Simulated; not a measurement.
# CH₂FInO: what the fields show

Input

```
crystal:
  periodic: [false, false, false]
  atoms:
    - {symbol: C, position_ang: [0.497192, 0.376279, -2.284806]}
    - {symbol: F, position_ang: [-0.978078, -1.438151, -0.732494]}
    - {symbol: In, position_ang: [-1.259657, 0.122215, 0.550642]}
    - {symbol: O, position_ang: [0.234463, 1.183901, -1.423185]}
    - {symbol: H, position_ang: [0.127844, -0.669614, -2.202343]}
    - {symbol: H, position_ang: [1.111149, 0.677961, -3.165468]}
basis:
  gaussian:
    orbitals: def2-TZVPD
magnetization:
  spin_polarized: false
  initial_magnetization: 0
hamiltonian:
  xc: {name: PBE0}
output: {forces: true, orbitals: {seedname: orbitals}}
```

Command:

```sh
dft run input.yaml --threads 1 --pin off --max-ram 2610MiB --events-out events.jsonl --progress --plain --runs-dir runs
```

Geometry: PBE0-D3(BJ)/def2-SVP; core potentials replace the inner electrons of In.

Level of theory: isolated molecule in a Gaussian basis; Kohn-Sham density functional theory, functional PBE0.

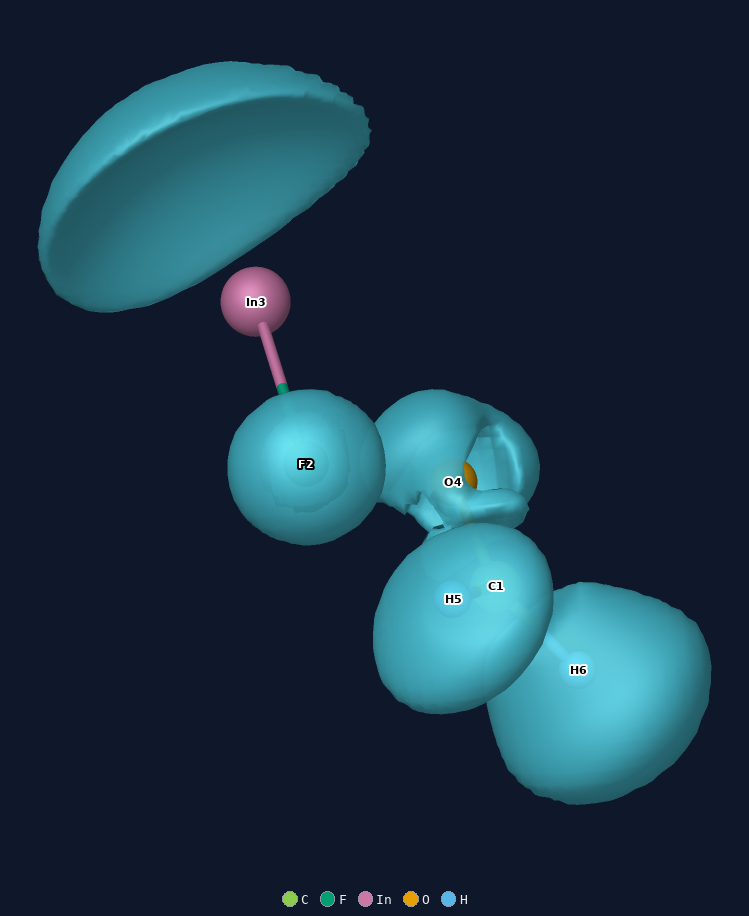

Figure 1. Isosurface of the ELF at 0.8 (cyan), seen at an oblique angle. Core shells and regions of very low density are left out.

Q: Describe the localisation domains.

A: At this value the surface marks out two regions around hydrogen nuclei, one region on O in which the atom's valence shell and bonds are merged, one lobe on In, pointing away from the bonds (lone pairs) and one region wrapped around F (its valence shell).


C–O (1.21 Å): the ELF peaks at about 0.90 between the atoms (a short, multiple covalent bond). In–F (2.04 Å): the ELF is about 0.15 at the midpoint.

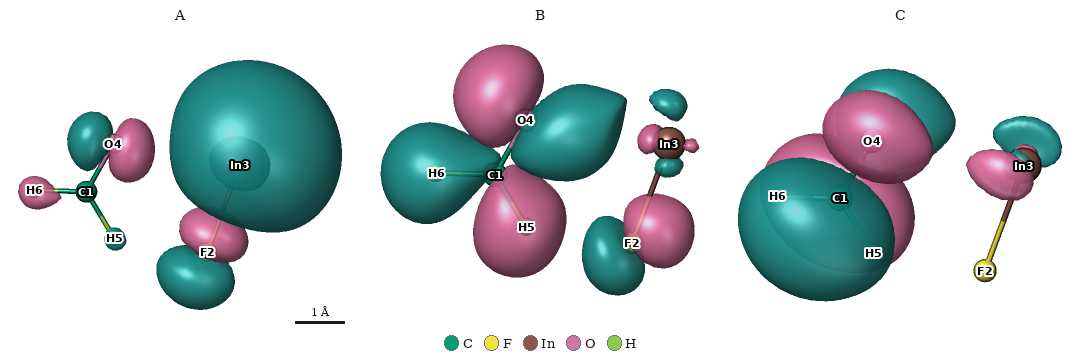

Figure 2. Three frontier orbitals at ±0.08 Å⁻³ᐟ² (teal and pink are the two phases), in no order.

Q: Which picture is the HOMO−1, the HOMO and the LUMO?

A: B is the HOMO−1 (−8.35 eV). By Hirshfeld shares it lies mainly on O4 (about 45 %), C1 (about 15 %), F2 (about 10 %), H6 (about 10 %) and H5 (about 10 %); it is symmetric in the molecular plane (an in-plane orbital: σ, lone-pair or in-plane π type). A is the HOMO (−7.03 eV). Its weight (Hirshfeld) is mainly on In3 (about 75 %) and F2 (about 15 %); it is symmetric in the molecular plane (an in-plane orbital: σ, lone-pair or in-plane π type). C is the LUMO (−1.79 eV). It lies mainly on C1 (about 50 %), O4 (about 25 %), In3 (about 10 %) and H6 (about 5 %); it changes sign across the molecular plane (π type); π-antibonding (a node) across C1–O4.

Q: What is the HOMO–LUMO gap?

A: 5.24 eV between the orbital energies.

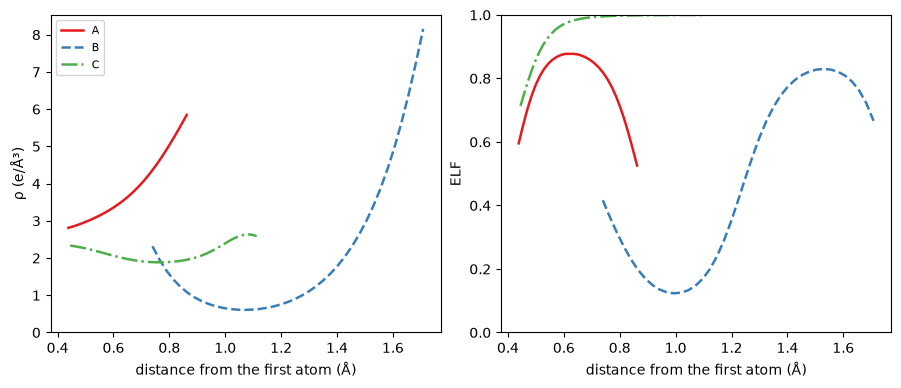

Figure 3. Electron density and ELF along straight lines between neighbouring atoms. The curves leave out the atomic cores.

Q: Which curve belongs to which contact (C–H, C–O and In–F)? The first atom named is at distance zero.

A: Curve A: C–O (1.21 Å): the density is about 3.4 e/Å³ at the midpoint; the ELF peaks at about 0.90 between the atoms: a short, multiple covalent bond. Curve B: In–F (2.04 Å): ρ at the midpoint is about 0.63 e/Å³; the ELF is about 0.15 at the midpoint. Curve C: C–H (1.11 Å): ρ at the midpoint is about 2.2 e/Å³; the ELF climbs to about 1 towards the hydrogen, as it does in any bond to H (a covalent bond by its length).

Time and hardware: the run behind this (6 atoms in its input) took 5.7 s on one thread of Intel Xeon 6975P-C (Granite Rapids). The host was shared, and the program was a development build.
